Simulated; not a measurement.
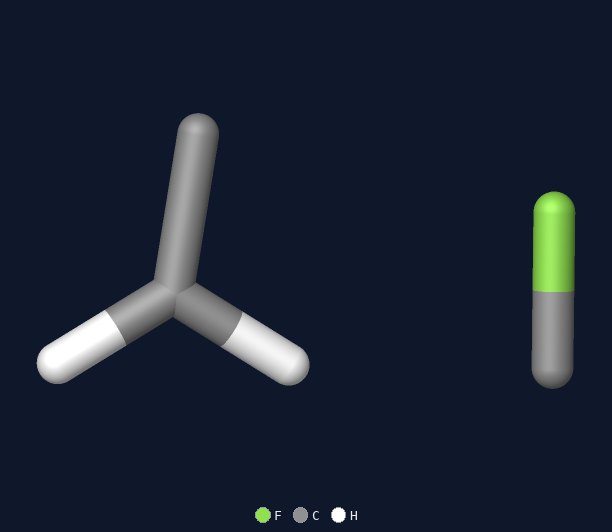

Starting geometry of the run.

Input:

```yaml
crystal:
  periodic: [false, false, false]
  atoms:
    - {symbol: F, position_ang: [0.280889, -2.082502, 0.419582]}
    - {symbol: C, position_ang: [1.152625, -1.451556, 1.091876]}
    - {symbol: C, position_ang: [-1.182265, 0.135041, -0.985082]}
    - {symbol: C, position_ang: [-0.353147, 0.945934, -0.382698]}
    - {symbol: H, position_ang: [-0.275119, 2.044298, -0.435605]}
    - {symbol: H, position_ang: [0.377017, 0.408775, 0.291938]}
basis:
  gaussian: {orbitals: def2-TZVP}
magnetization: {spin_polarized: true, initial_magnetization: 1}
hamiltonian: {xc: pbe0, dispersion: d4}
relax: {f_tol: 0.005, max_steps: 200}
```

It was started with:

```sh
dft run in.yaml --threads 2 --pin off --events-out ev --progress --plain --max-ram 4352MiB
```

Output (its end):

```
mean field -5847.29499547 eV, -214.8841276445 hartree, gradient 2.8e-6 eV, S^2 0.754732; 5 other end points of the search recorded, 0 dependent functions left out
the calculation of the forces begins
reference -5847.29502326 eV, -214.8841286659 hartree; 15, 14 occupied and 121, 122 virtual orbitals, 784 factors
Total energy: -5847.34380265 eV, -214.8859212753 hartree
Atom 0 at     0.861311    -2.807107     0.978575 Å, force    -0.000163    -0.001038    -0.000049 eV/Å
Atom 1 at     1.194986    -1.599886     1.139758 Å, force     0.000215     0.000904     0.000104 eV/Å
Atom 2 at    -1.466374     0.879654    -1.296965 Å, force     0.000926    -0.000117     0.000728 eV/Å
Atom 3 at    -0.479821     1.119608    -0.502930 Å, force    -0.000748     0.000923    -0.000528 eV/Å
Atom 4 at    -0.128791     2.129971    -0.307339 Å, force     0.000048    -0.001454     0.000104 eV/Å
Atom 5 at     0.018689     0.277750    -0.011089 Å, force    -0.000277     0.000783    -0.000359 eV/Å
Dipole moment:     0.409485    -0.137831     0.352146 e Å
```

Timing: the PBE0-D4/def2-TZVP run behind this (6 atoms in its input) took 7.5 min of wall time on 2 threads of Arm Neoverse V2. The host was shared with other jobs. The program was a development build.
